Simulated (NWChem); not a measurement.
**PBE0/def2-SVPD run of C4H5N (SMILES C=CCC#N)**

Aim: the electronic atomisation energy of C4H5N at PBE0/def2-SVPD, from 4 runs. 

Program for the calculation: NWChem 7.3.0.

### 1 The molecule

C4H5N has 10 atoms, charge 0, and is taken as a singlet. As SMILES, `C=CCC#N`. The shape is that of a PBE0-D4/def2-TZVP optimisation.

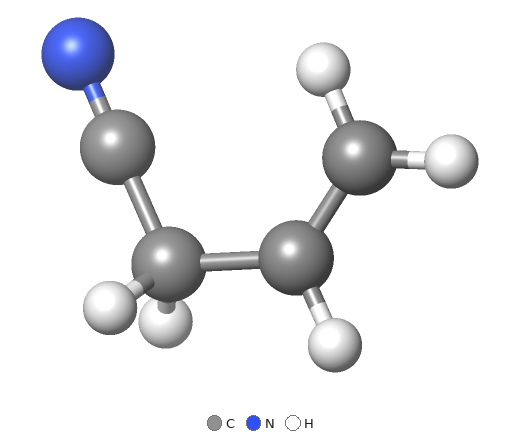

The structure, seen from a chosen angle (carbon grey, nitrogen blue, hydrogen white).

### 2 The energy at PBE0/def2-SVPD (run 1)

Contents of c4h5n.nw:

```
start c4h5n
title "C4H5N"
memory total 2200 mb

geometry noautosym nocenter noautoz
  C     -1.129800    -0.688300    -0.726400
  C     -0.331500    -0.736700     0.326700
  C      0.719500     0.278700     0.674500
  C      0.811600     1.377200    -0.272100
  N      0.873900     2.238900    -1.029700
  H     -1.078900     0.123300    -1.444900
  H     -1.863000    -1.465500    -0.902800
  H     -0.403000    -1.561200     1.030500
  H      0.524400     0.697000     1.668600
  H      1.702000    -0.202800     0.738800
end

basis spherical bse
  * library def2-SVPD
end

dft
  xc pbe0
  mult 1
  grid fine
  convergence energy 1e-08
  iterations 100
  mulliken
  noprint "final vectors analysis"
end

task dft
```

Command:

```sh
$ nwchem c4h5n.nw > c4h5n.out
```

Log:

```text
Northwest Computational Chemistry Package (NWChem) 7.3.0
             --------------------------------------------------------

           Job information
           ---------------

    nwchem branch   = 7.3.0
    use scalapack   = T
    input           = c4h5n.nw
    prefix          = c4h5n.
    data base       = ./c4h5n.db
    status          = startup
    nproc           =        1

           Memory information
           ------------------

    heap     =     72089594 doubles =      550.0 Mbytes
    stack    =     72089599 doubles =      550.0 Mbytes
    global   =    144179200 doubles =     1100.0 Mbytes (distinct from heap & stack)
    total    =    288358393 doubles =     2200.0 Mbytes
    verify   = yes
    hardfail = no

           Directory information
           ---------------------

  0 permanent = .
  0 scratch   = .

                                NWChem Input Module
                                -------------------

                                       C4H5N
                                       -----

[... 25 lines left out ...]
            Nuclear Dipole moment (a.u.)
[... 86 lines left out ...]
  convergence criterion.
[... 16 lines left out ...]
          Convergence on density requested:  1.00D-05
[... 22 lines left out ...]
          Spatial weights used:  Erf1
[... 3 lines left out ...]
          Convergence aids based upon iterative change in
[... 27 lines left out ...]
 Total energy =    -210.198780
[... 1 line left out ...]
 2-e energy   =     207.685891
[... 41 lines left out ...]
         Total DFT energy =     -209.740814374331
[... 1 line left out ...]
           Coulomb energy =      242.098077185471
[... 1 line left out ...]
 Nuclear repulsion energy =      143.411202065918
[... 21 lines left out ...]
    Atom       Charge   Shell Charges
 -----------   ------   -------------------------------------------------------
    1 C    6     5.84   1.97  0.49  0.21  0.12  1.80  0.91  0.07  0.29
    2 C    6     6.07   1.96  0.48  0.19  0.11  1.81  0.87  0.08  0.56
    3 C    6     6.06   1.96  0.45  0.18  0.11  1.85  0.90  0.09  0.51
[... 6 lines of this table left out ...]
   10 H    1     0.96   0.55  0.16  0.06  0.20

 center of mass
 --------------
 x =   0.33676923 y =   0.89336863 z =  -0.37454559

 moments of inertia (a.u.)
 ------------------
         463.497846411082        -189.635389186284         -23.163001817778
        -189.635389186284         288.809255995167          87.764770418901
         -23.163001817778          87.764770418901         512.860582642839

     Multipole analysis of the density
     ---------------------------------

     L   x y z        total         alpha         beta         nuclear
     -   - - -        -----         -----         ----         -------
     0   0 0 0     -0.000000    -18.000000    -18.000000     36.000000

     1   1 0 0     -0.118492     -5.178136     -5.178136     10.237780
[... 8 lines of this table left out ...]
     2   0 0 2    -22.596267    -50.038845    -50.038845     77.481422

 Task  times  cpu:       70.7s     wall:       70.7s
 Total times  cpu:       70.8s     wall:       70.8s
```

Wall time 71 s (1 thread of Intel Xeon Platinum 8259CL at 2.50GHz (Skylake/Cascade Lake), shared host); peak memory 0.12 GiB.

### 3 The C atom at the same level (run 2)

Contents of c.xyz:

```xyz
1

C      0.000000     0.000000     0.000000
```

Contents of c.nw:

```
start c
memory total 2200 mb

geometry units angstrom noautosym nocenter noautoz
 load c.xyz
end

basis spherical bse
 * library def2-SVPD
end

dft
 xc pbe0
 mult 3
 grid fine
 convergence energy 1e-08
 iterations 100
 mulliken
 noprint "final vectors analysis"
end

task dft energy
```

Run the same way, it converges to -37.76146 Eh (log not shown).

Run 3 isn't shown in full; the table further down has it.

### 4 The N atom at the same level (run 4)

Contents of geom.nw:

```
start geom
title "N PBE0"
memory 2200 mb

geometry noautosym nocenter noautoz
N        0.000000       0.000000       0.000000
end

basis spherical bse
N library def2-SVPD
end

dft
xc pbe0
mult 4
grid fine
convergence energy 1e-08
maxiter 100
mulliken
print low
end

task dft energy
```

Run the same way, it converges to -54.47989 Eh (log not shown).

### 5 Overview of the runs

| run | level | partner | energy (Eh) | wall time |
| --- | --- | --- | --- | --- |
| 1 | PBE0/def2-SVPD | base | -209.740814 | 71 s |
| 2 | UPBE0/def2-SVPD | atoms | -37.761463 | 0.95 s |
| 3 | UPBE0/def2-SVPD | atoms | -0.500291 | 0.77 s |
| 4 | UPBE0/def2-SVPD | atoms | -54.479894 | 1.1 s |

### 6 Outcome

Level: PBE0/def2-SVPD.

```
                     quantity         value
         N atom: total energy  -54.47989 Eh
                 N atom: ⟨S²⟩         3.753
electronic atomisation energy     46.630 eV
```

In words: Taking the molecule apart into free atoms costs 46.63 eV (4499 kJ/mol), before zero-point energy and without spin-orbit coupling. All runs together took 74 s, the longest 71 s.
